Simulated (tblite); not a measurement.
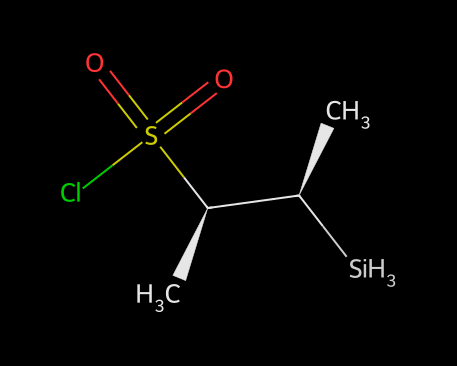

The picture comes from a calculation with tblite.

2D structure.

Question: Transcribe the drawing into SMILES.

Answer: C[C@H]([C@@H](C)[SiH3])S(=O)(=O)Cl

Question: What is the molecular formula?

Answer: C4H11ClO2SSi.

Question: An optimisation with GFN2-xTB gave a structure of which point group?

Answer: C1.
